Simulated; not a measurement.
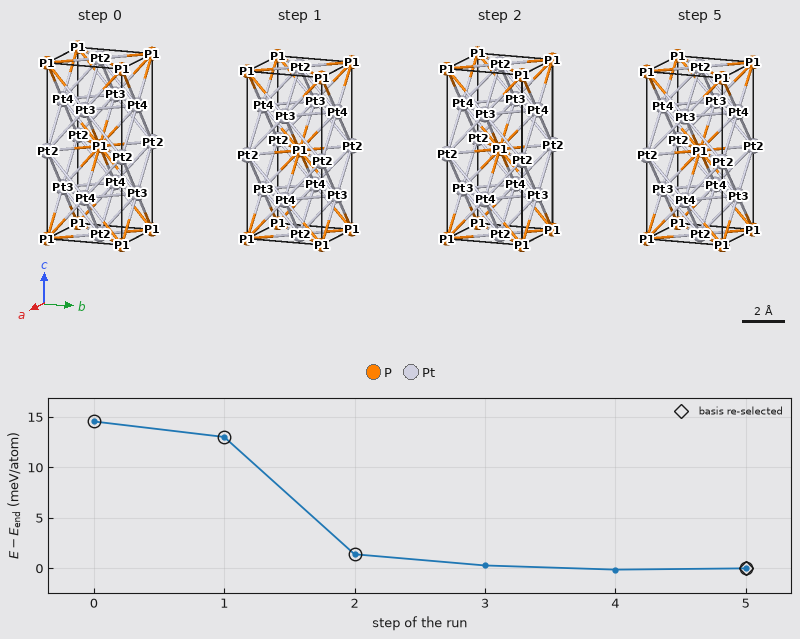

Frames of a relaxation of crystalline PPt₃ (built on the TiAl3 (D0_22)_139 type) (coarse preliminary run), marked on the history of the run. A ball-and-stick model of the conventional cell (2 times the calculation's cell), seen slightly off an axis. Lengths and directions refer to the drawn axes.

Case: TiAl3 (D0_22) type (I4/mmm, No. 139).

These are results of DFT PBE, scalar-relativistic, plane waves, PAW, not measurements. Set-up: plane-wave cutoff 420 eV; k-point mesh 6 × 6 × 6; occupations gaussian; smearing width 0.1 eV; no spin polarisation; cell and atoms relaxed; force threshold 0.04 eV/Å; at most 70 steps.

**Describe the path.**

The atoms keep their places relative to the cell (all moves are under 0.005 Å). The drawn cell changes as follows: a = b 3.838 → 3.886 Å (+1.3 %), c 8.572 → 8.155 Å (−4.9 %); the volume changes by −2.5 %. Near-neighbour distances that change, for instance: Pt2–Pt3 2.877 → 2.816 Å, P1–Pt3 2.877 → 2.816 Å, Pt3–Pt4 2.714 → 2.748 Å, P1–Pt2 2.714 → 2.748 Å. The space group stays I4/mmm (No. 139). Over 4 accepted moves (5 points after the start) the energy falls by 14.6 meV per atom. All forces vanish by symmetry, so only the cell relaxes. Pressure: −4.14 GPa at the start and 0.03 GPa at the end. At 1 point the geometry stayed and the basis and grid were re-selected for the new cell (energy shift of 0.1 meV per atom at most each time). Energy changes below include the shifts from bases selected anew. From step 0 to 1: volume −5.8 %, energy −1.5 meV per atom. From step 1 to 2: volume +3.4 %, energy −11.6 meV per atom. From step 2 to 5: volume +0.1 %, energy −1.4 meV per atom.

```
step  E − E(0), meV/atom  pressure, GPa  volume, Å³/atom                      note
   0                0.00          -4.14           15.782                          
   1               -1.54           7.85           14.870                          
   2              -13.16           0.36           15.378                          
   3              -14.27           0.18           15.386                          
   4              -14.69           0.02           15.394                          
   5              -14.56           0.03           15.394  same geometry, new basis
```

Timing: the PBE cell relaxation behind this (4 atoms in its input) took 23 s of wall time on one thread of Arm Neoverse V1, with a peak memory of 0.37 GiB. Command: `dft run input.yaml --threads 1 --pin off --max-ram 2560MiB --backend cpu --events-out ev --progress --plain --runs-dir out`. The host was shared with other jobs. The program was a development build.
